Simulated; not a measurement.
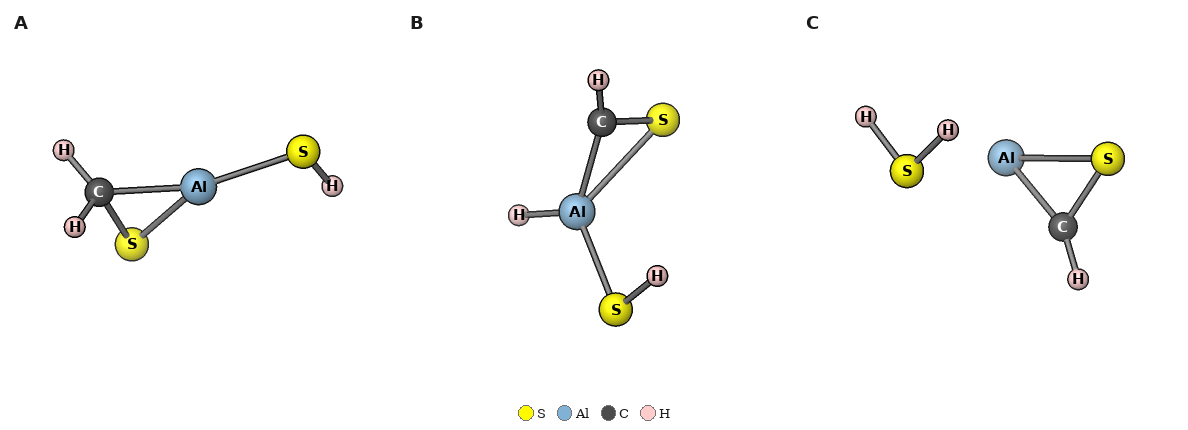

3 stationary structures of one formula. Geometries: PBE0-D4/def2-TZVP. Electronic energies: RHF-CCSD(T) (frozen core)/def2-TZVPP, without zero-point energy. No frequency run is at hand to confirm each as a minimum. Each is one conformer, not always the lowest.

Which structure is the most stable?

Answer. A is lowest (Cs); B lies 17.3 kcal/mol above it (C1), C lies 60.5 kcal/mol above it (C1).

Run times: 3 timed runs behind this (CCSD(T)/def2-TZVPP; inputs of 7 atoms) took 36 to 43 s of wall time each, on 2 threads of AMD EPYC 7B13. The hosts were shared, so the times are rough. The program was a development build.
